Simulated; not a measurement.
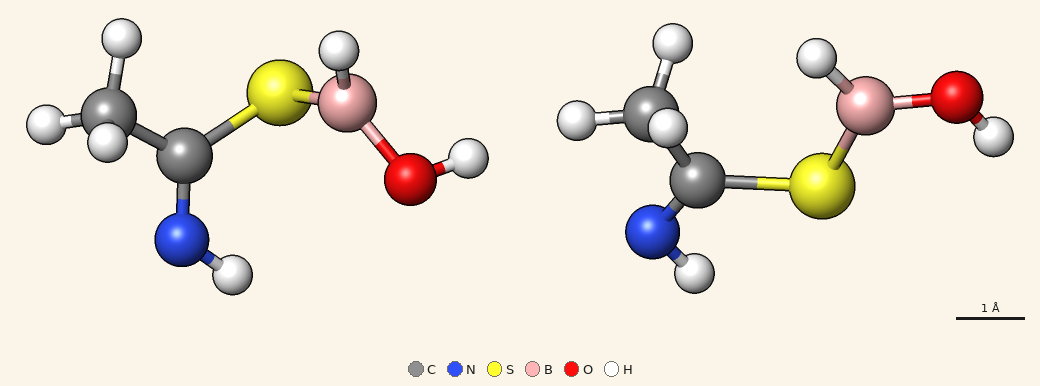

Two geometries of C$_{2}$H$_{6}$BNOS (coarse preliminary run), drawn at one scale. One is the start of a relaxation, the other its converged end. The picture is a ball-and-stick view, seen at a tilt.

Theory: RKS PBE-D4/def2-SVP. Set-up: force threshold 0.03 eV/Å; at most 200 steps.

> Which one is relaxed?

The right one is the relaxed one. The start comes from a force field. The S atom moves most after the best rigid fit: 1.53 Å. Largest moves by element: S 1.53 Å, O 1.31 Å, H 1.12 Å, N 0.99 Å, C 0.39 Å, B 0.26 Å. Near-neighbour distances that change, for instance: B–O 1.468 → 1.361 Å, C–H 1.051 → 1.105 Å, C–H 1.160 → 1.108 Å, C–C 1.466 → 1.501 Å. Among the angles between lasting bonds that change: C–S–B 93.7° → 109.0°, C–N–H 123.3° → 112.0°, B–O–H 105.8° → 114.1°. Among other motions, groups turn about B–O by about 90°, B–S by about 85°, C–S by about 85°. The energy falls by 167.6 kJ/mol in 33 accepted moves (35 points after the start). Largest force component: 3.7 eV/Å at the start, 0.021 eV/Å at the end. The line search rejected the trial steps at points 29, 34 of the run, counted from 0. The forces were under the threshold at step 31 (counted from 0), but the run went on from there.

Timing: the run behind this (12 atoms in its input) took 55 s of wall time on 4 threads of Arm Neoverse V1. The command was `dft run in.yaml --threads 4 --pin off --events-out ev --progress --plain --max-ram 10444MiB`. The host was shared, and the program was a development build.
